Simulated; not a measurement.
BHSBrCl: several calculations on one system

**1. Relaxation**

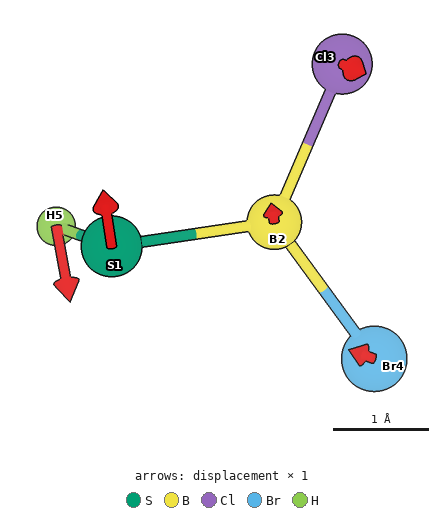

A relaxation of BHSBrCl. The starting structure is drawn; red arrows show the displacements, at their true length. The two geometries are superimposed by the best rigid fit.

The picture is a ball-and-stick view, seen at a tilt.

The run was meant to prepare an end point of a later path (torsion) calculation, from a guessed geometry; whether the relaxed structure still is that end point isn't judged here.

All numbers below come from an electronic-structure code, RKS B3LYP-D4/def2-SVP. Set-up: no spin polarisation; force threshold 0.015 eV/Å; at most 40 steps.

Question: What happened in the run?

Answer: Over 11 geometry steps the energy falls by 63.5 kJ/mol. The largest force component goes from 1 to 0.0041 eV/Å. The atom that moves furthest after the best rigid fit is H5 (0.89 Å). Largest moves by element: H 0.89 Å, S 0.75 Å, Cl 0.43 Å, Br 0.32 Å, B 0.24 Å. Some distances before and after: S1–H5 1.415 → 1.353 Å, B2–Cl3 1.812 → 1.758 Å, S1–B2 1.834 → 1.796 Å, B2–Br4 1.947 → 1.926 Å. Bond angles that change, for instance: B2–S1–H5 93.9° → 97.0°. Among other motions, groups turn about S1–B2 by about 85°. The run took 45 s on 1 thread of Arm Neoverse V2, with other jobs on the host, peak memory 0.18 GiB.

**2. Relaxation**

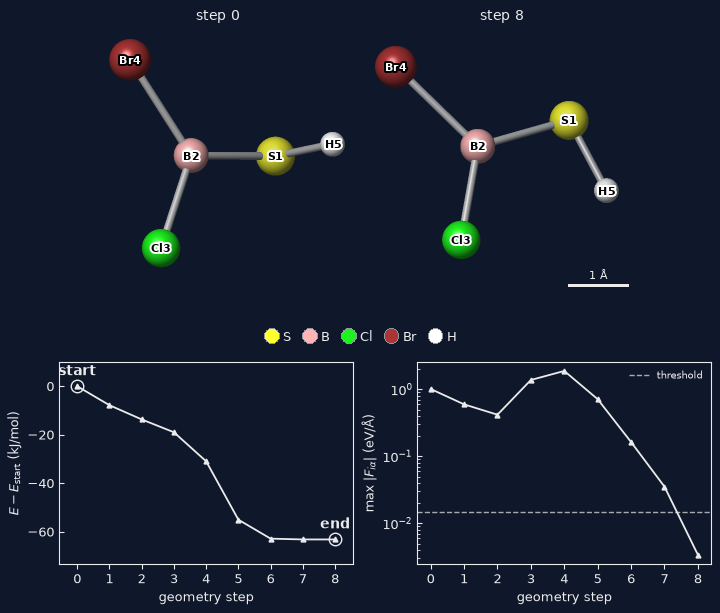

First and last geometry of a relaxation of BHSBrCl, with the history of the run. A ball-and-stick model, seen at a tilt.

The run was meant to prepare an end point of a later path (torsion) calculation, from a guessed geometry; whether the relaxed structure still is that end point isn't judged here.

Level of theory: RKS B3LYP-D4/def2-SVP. Settings: no spin polarisation; force threshold 0.015 eV/Å; at most 40 steps.

Read the history and describe the run.

Answer. It converged. The energy falls by 63.2 kJ/mol in 8 geometry steps. Largest force component: 1 eV/Å at the start, 0.0034 eV/Å at the end. H5 moves most after the best rigid fit: 0.88 Å. By element the largest moves are H 0.88 Å, S 0.77 Å, Br 0.40 Å, Cl 0.31 Å, B 0.19 Å. Near-neighbour distances that change, for instance: S1–H5 1.415 → 1.354 Å, B2–Cl3 1.812 → 1.759 Å, S1–B2 1.834 → 1.795 Å, B2–Br4 1.947 → 1.923 Å. Bond angles that change, for instance: S1–B2–Br4 122.3° → 117.2°, S1–B2–Cl3 118.8° → 122.9°, B2–S1–H5 93.9° → 96.8°. Among other motions, groups turn about S1–B2 by about 85°.

**3. Path**

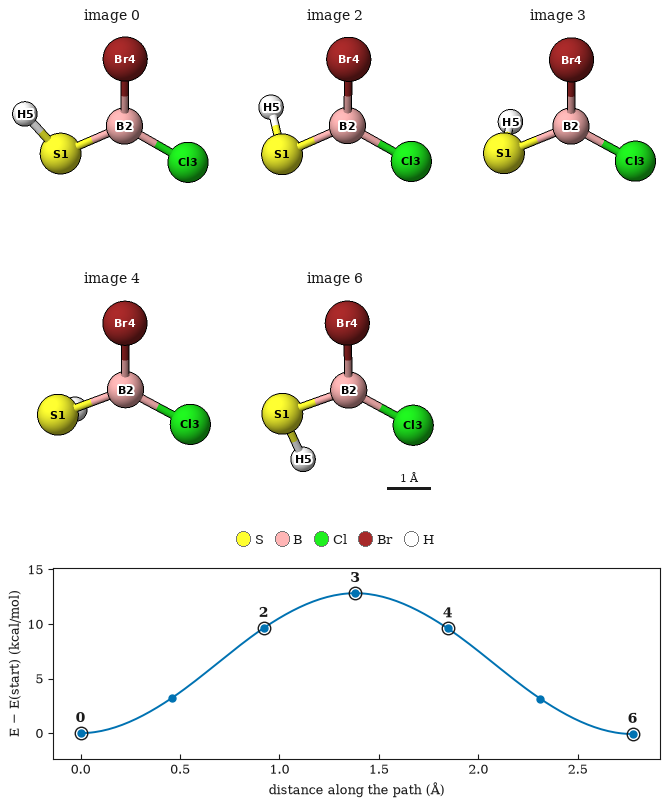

NEB run on BHSBrCl. Images are numbered from 0 (start) to 6 (end). Style: ball-and-stick. Shown at a tilt.

Method: RKS B3LYP-D4/def2-SVP.

Input
```yaml
crystal:
  periodic: [false, false, false]
  atoms:
    - { symbol: S, position_ang: [0.341637, 1.348629, 0.328444] }
    - { symbol: B, position_ang: [0.141512, -0.42991, 0.177567] }
    - { symbol: Cl, position_ang: [1.013378, -1.447038, 1.315301] }
    - { symbol: Br, position_ang: [-0.976365, -1.239417, -1.166122] }
    - { symbol: H, position_ang: [-0.470361, 1.694037, -0.696691] }
basis:
  gaussian: { orbitals: def2-SVP }
hamiltonian:
  xc: b3lyp
  dispersion: d4
neb:
  order_check: false
  images: 5
  f_tol: 0.03
  max_iterations: 57
  initial_path: idpp
  final_atoms:
    - { symbol: S, position_ang: [-0.32309621, 1.28780105, -0.49275107] }
    - { symbol: B, position_ang: [-0.07246191, -0.44287354, -0.08735335] }
    - { symbol: Cl, position_ang: [0.96499343, -0.97451135, 1.22988364] }
    - { symbol: Br, position_ang: [-0.99716277, -1.73996692, -1.16522773] }
    - { symbol: H, position_ang: [0.47752845, 1.79585176, 0.4739475] }
```

Run as
```bash
dft run input.yaml --threads 1 --pin off --max-ram 2048MiB --backend cpu --events-out ev --progress --plain --runs-dir out
```

> Read off the barrier and say what moves.

The barrier is about 12.8 kcal/mol in both directions, with image 3 at the top; the ends have nearly the same energy. The motion is a rotation about the S1–B2 bond by about 180°. No bond forms or breaks between the ends. Bond angles that change up to the highest image, for instance: B2–S1–H5 97.0° → 92.0°, S1–B2–Cl3 117.6° → 121.1°. The band is converged.

The run took 2.5 min on 1 thread of Arm Neoverse V2 (shared host), peak memory 0.18 GiB.
